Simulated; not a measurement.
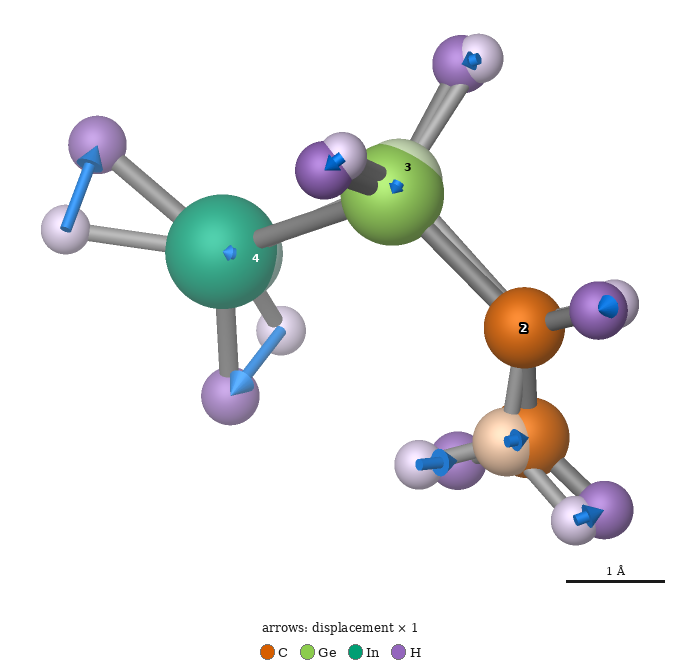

This is a relaxation of C$_{2}$H$_{7}$GeIn. The starting structure is drawn faded, the final one solid; blue arrows show the displacements, at their true length. The two geometries are superimposed by the best rigid fit.

The picture is a ball-and-stick view, seen at a tilt.

The start comes from GFN2-xTB.

Computed with RKS PBE0-D4/def2-TZVP. Settings: force threshold 0.005 eV/Å; at most 150 steps.

Question: Which element moves most?

Answer: Hydrogen: up to 1.07 Å, against 0.27 Å for carbon.

Question: Describe the change and its energy.

Answer: The largest move after the best rigid fit is that of an H atom, 1.07 Å. Largest moves by element: H 1.07 Å, C 0.27 Å, Ge 0.14 Å, In 0.13 Å. Near-neighbour distances that change, for instance: C–Ge 1.969 → 1.948 Å, Ge–H 1.529 → 1.547 Å, H–In 1.748 → 1.731 Å, Ge–In 2.617 → 2.605 Å. Bond angles that change, for instance: In–Ge–H 119.0° → 110.7°, H–In–H 111.8° → 118.1°, In–Ge–H 116.6° → 110.6°. Among other motions, groups turn about Ge–In by about 40°. The energy falls by 0.112 eV in 22 geometry steps. The largest force component goes from 0.63 to 0.002 eV/Å.

Run time: a run of the PBE0-D4/def2-TZVP relaxation behind this (11 atoms in its input) took 3.3 min of wall time on 2 threads of Arm Neoverse V1. Command: `dft run in.yaml --threads 2 --pin off --events-out ev --progress --plain --max-ram 4352MiB`. The host was shared with other jobs. The program was a development build.
